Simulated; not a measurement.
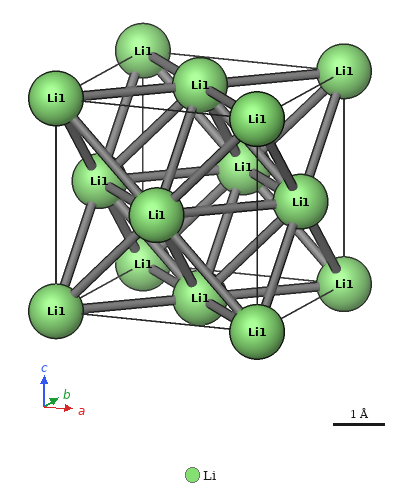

**Figure 1.** The starting structure (ball-and-stick view of the cell 4 times as large as that of the calculation, set on its symmetry axes, seen slightly off an axis; atoms are numbered from 1 in the order of the input). An atom can appear more than once, as a periodic image.

**Run report: Li, geometry relaxation**

System: Li (Fm-3m, 1 atom in the cell).
Method: DFT, PBEsol, PAW with the program's default frozen-core files, scalar-relativistic, no spin polarisation.

The structure was built on a prototype by a generator; it need not be a known phase. It belongs to a series of runs on one base structure; here: cell relaxed at zero pressure. Figures and captions count atoms from 1; the log counts them from 0 in places.

### Log
```
Engine: dft, aarch64-unknown-linux-gnu
Pseudopotentials: kind: paw
Pseudopotential: Li, paw, valence charge 3, recommended cutoff 420 eV (normal), Li.paw
Functional definition: PBEsol
  exchange = pbesol_x
  correlation = pbesol_c
Crystal: 1 atoms, lattice volume = 20.172 Å³
Basis set: ecut = 420 eV, 411 PW (Γ), exchange–correlation on 48×48×48 points (8 copies of the dense FFT grid, shifted against one another)
Bands: 6, of which v1, the nominal top of the filled ones, is band 2 counted from 1 (1 counted from 0)
Symmetry: 48 space group operations
Space group: Fm-3m (ITA 225), of the structure as read, at distance tolerance 2.7e-5 Å
k-points: 145 of 4096
Non-local potential: Li, projectors of the file, l = 0: 3, l = 1: 2, l = 2: 1
PAW form: soft (Blöchl's): semilocal exchange-correlation on the pseudo side does not see the compensation charge
PAW one-centre angular grid: Li, 110 points (default); XC on 64 Gauss nodes
Initial density: superposition of atomic densities (neutral atoms: chi_scale 0, normalization atom), corrected by the library's trained network
Initial wavefunctions: pseudopotential atomic-orbital guess
Functional: x = pbesol(κ = 0.804, μ = 0.12345679012345678), c = pbesol(β = 0.046)
SCF iter   1: F=—  HF=-203.008923 eV  |F-HF|=—  |Δ(HF+E_count)|=         —  Δρ=1.46e-3  dr2=1.35e-4  ethr=1.77e-3  ⟨swp⟩=4.1  Hψ=6639  notcnv=0
preconditioner: auto → none  [metal: Δε(μ)=0.023 eV  Ē_g=10.570 eV  σ=0.100 eV  W_gap=0.06  n_scr=0 (ndim 8)  ℏωp=8.3 eV  f_vac=0.000  D(μ)=0.44/eV (n_scr^D=0)]
SCF iter   2: F=—  HF=-203.008440 eV  |F-HF|=—  |Δ(HF+E_count)|=   4.83e-4  Δρ=5.64e-4  dr2=1.98e-5  ethr=4.49e-6  ⟨swp⟩=2.2  Hψ=2209  notcnv=0
SCF iter   3: F=—  HF=-203.008357 eV  |F-HF|=—  |Δ(HF+E_count)|=   8.31e-5  Δρ=2.27e-5  dr2=8.96e-8  ethr=6.61e-7  ⟨swp⟩=2.0  Hψ=1098  notcnv=0
iter 4 did not close the SCF: its close was put off for the readings that it lacked (scf_convergence_deferred on its scf_iter line)
SCF iter   4: F=-203.008356 eV  HF=-203.008356 eV  |F-HF|=3.81e-12  |Δ(HF+E_count)|=   2.08e-7  Δρ=1.63e-6  dr2=4.90e-10  ethr=2.99e-9  ⟨swp⟩=2.0  Hψ=1056  notcnv=0
iter 5 did not close the SCF: its close was put off for the readings that it lacked (scf_convergence_deferred on its scf_iter line)
SCF iter   5: F=-203.008356 eV  HF=-203.008356 eV  |F-HF|=5.68e-14  |Δ(HF+E_count)|=  1.61e-10  Δρ=1.90e-8  dr2=2.26e-14  ethr=1.63e-11  ⟨swp⟩=2.1  Hψ=1045  notcnv=0
SCF iter   6: F=-203.008356 eV  HF=-203.008356 eV  |F-HF|=2.84e-14  |Δ(HF+E_count)|=  2.56e-13  Δρ=1.05e-9  dr2=9.15e-17  ethr=1.00e-12  ⟨swp⟩=1.0  Hψ=2173  notcnv=0
SCF 1 converged in 6 iterations: F = -203.008356 eV  dr2 = 9.15e-17
  greatest PAW one-centre occupation: 0.999 electrons in one spin orbital (limit 2), on the Li atom at site 0 (counted from 0), in its partial waves of l = 0
relax step   1: F+E_penalty+E_count = -203.00835649 eV  Δ(F+E_penalty+E_count) = +0.000e0 eV  max|allowed force component| = 0.000e0 eV/Å  Δτ_max = 0.0000 Å  P = +0.020 GPa  Ω = 20.172 Å³  (6 SCF iters, dr2 threshold 1.00e-7 eV, accepted)
Initial density: handed on by an earlier stage of this run
Initial wavefunctions: pseudopotential atomic-orbital guess (no wavefunctions were taken with the density)
iter 1 solved again at ethr=5.69e-11 eV; its pass at ethr=3.10e-3 eV (dr2=1.71e-9 eV) is discarded
SCF iter   1: F=—  HF=-203.008357 eV  |F-HF|=—  |Δ(HF+E_count)|=         —  Δρ=7.65e-8  dr2=4.14e-13  ethr=5.69e-11  ⟨swp⟩=3.5  Hψ=9685  notcnv=0
preconditioner: auto → none  [metal: Δε(μ)=0.022 eV  Ē_g=10.568 eV  σ=0.100 eV  W_gap=0.05  n_scr=0 (ndim 8)  ℏωp=8.3 eV  f_vac=0.000  D(μ)=0.44/eV (n_scr^D=0)]
SCF iter   2: F=-203.008356 eV  HF=-203.008356 eV  |F-HF|=5.68e-14  |Δ(HF+E_count)|=   2.55e-7  Δρ=4.01e-8  dr2=1.11e-13  ethr=1.00e-12  ⟨swp⟩=4.5  Hψ=2115  notcnv=0
SCF 2 converged in 2 iterations: F = -203.008356 eV  dr2 = 1.11e-13
relax step   2: F+E_penalty+E_count = -203.00835649 eV  Δ(F+E_penalty+E_count) = +2.842e-14 eV  max|allowed force component| = 0.000e0 eV/Å  Δτ_max = 0.0000 Å  P = +0.020 GPa  Ω = 20.172 Å³  stress off target by 2.02e-2 GPa  SCF on the basis re-selected at this cell (its energy is not comparable with the rows above)  (2 SCF iters)
basis re-selected at this cell: Δ(F+E_penalty+E_count) = +2.842e-14 eV, ΔP = -0.000 GPa vs the last step (what re-selecting the basis moved, of the pressure what is left beyond the Pulay correction that the steps carried, after the strain that the cell walked since its last selection, with what the two solves' SCF thresholds leave and, on support functions, any second-order correction that the steps lacked; it is no measure of the basis error at this ecutwfc). This SCF's stress stands 2.02e-2 GPa from its target on what of the cell is left free (relax.cell.stress_tol is 5.00e-2 GPa) and its largest allowed force component is 0.00e0 eV/Å (relax.f_tol is 5.00e-3 eV/Å): within both
SCF converged after 2 iterations
Free energy (F): -203.008356 eV
Harris-Foulkes:  -203.008356 eV  (|F-HF|=5.68e-14)
Internal energy: -202.993616 eV  (E = F + TS)
E sigma→0 (E₀):  -203.000986 eV
Entropy (-TS):   -0.014741 eV (-14.741 meV/atom)
Fermi energy:    1.026742 eV
--- Per-component energies (eV) ---
  E_band       = -90.093920
  E_kinetic    = 21.190988
  E_local      = -131.832550  (includes V_loc(G=0)·N_el)
  E_nonlocal   = -33.195508
  E_hartree    = 39.084187
  E_xc         = -9.898292
  E_vxc        = -12.815700  (∫ρ·V_xc dr)
  E_paw        = -19.590090  (= ΣΔE_a)
  E_vpaw       = -11.609536  (= ΣTr[D̂ρ^β])
  E_aug_tail   = 0.000008  (compensation charges beyond the density's cutoff)
  E_ewald      = -68.752359
  E_smearing   = -0.014741  (= −TS)
  E_closure    = 0.000000  (closes the sum)
  Σ components = -203.008356   (vs F -203.008356, Δ=0.00e0)
--- Forces (eV/Å), atoms counted from 1 ---
  atom   1  Li     0.00000000    -0.00000000     0.00000000
  max |Σ_I F_I| component: 7.56e-31 eV/Å
--- Stress (GPa, compression-positive) ---
        0.020156       0.000000       0.000000
        0.000000       0.020156      -0.000000
       -0.000000       0.000000       0.020156
  P = ⅓ Tr σ = 0.0202 GPa (0.202 kbar)
--- Relaxed structure (1 steps of the walk, 1 accepted, 1 SCFs on fresh bases) ---
  F+E_penalty+E_count = -203.00835649 eV   max|allowed force component| = 0.000e0 eV/Å   (the final SCF, on the basis selected at the relaxed cell)
  cell:  # Å, volume = 20.1720 Å³
    - [0.0, 2.1605931156, 2.1605931156]
    - [2.1605931156, 0.0, 2.1605931156]
    - [2.1605931156, 2.1605931156, 0.0]
  atoms:
    - { symbol: Li, position: [0.0, 0.0, 0.0] }
```

### Trajectory as extended XYZ (Å, eV, eV/Å), 2 frames, from step=1 to step=2
```
1
Lattice="0.0000 2.1606 2.1606 2.1606 0.0000 2.1606 2.1606 2.1606 0.0000" Properties=species:S:1:pos:R:3:forces:R:3 step=1 energy=-203.00836 pressure_GPa=0.02
Li    0.0000    0.0000    0.0000    0.0000   0.0000   0.0000
1
Lattice="0.0000 2.1606 2.1606 2.1606 0.0000 2.1606 2.1606 2.1606 0.0000" Properties=species:S:1:pos:R:3:forces:R:3 step=2 energy=-203.00836 pressure_GPa=0.02
Li    0.0000    0.0000    0.0000    0.0000   0.0000   0.0000
```

This output came from the following input.

### The input
```yaml
crystal:
  lattice:
    - [0.0, 2.1605931156, 2.1605931156]
    - [2.1605931156, 0.0, 2.1605931156]
    - [2.1605931156, 2.1605931156, 0.0]
  atoms:
    - { symbol: Li, position: [0.0, 0.0, 0.0] }
kpoints:
  mp_grid: { grid: [16, 16, 16] }
scf:
  occupations: { method: fermi_dirac, width: 0.1 }
hamiltonian:
  xc: pbesol
  pseudopotentials: { kind: paw }
output:
  forces: true
  stress: true
relax:
  f_tol: 0.005
  max_steps: 40
  cell: {}
```

Command:
```bash
dft run input.yaml --threads 1 --pin off --max-ram 3584MiB --backend cpu --events-out ev --progress --plain --runs-dir out
```

### Results in brief

- outcome: converged
- space group (tolerance 0.01 Å): Fm-3m (225)
- electrons treated: 3
- free energy: −203.0084 eV
- Fermi energy: 1.027 eV
- pressure: 0.02 GPa
- final volume: 20.17 Å³
- largest force (length of the vector) at the end: under 0.001 eV/Å
- final cell: a = 3.056 Å, b = 3.056 Å, c = 3.056 Å, α = 60.00°, β = 60.00°, γ = 60.00°
- hardware: 1 thread of Arm Neoverse V2, 112 GiB of memory available, shared host
- wall time: 1.9 s
- peak memory: 0.27 GiB
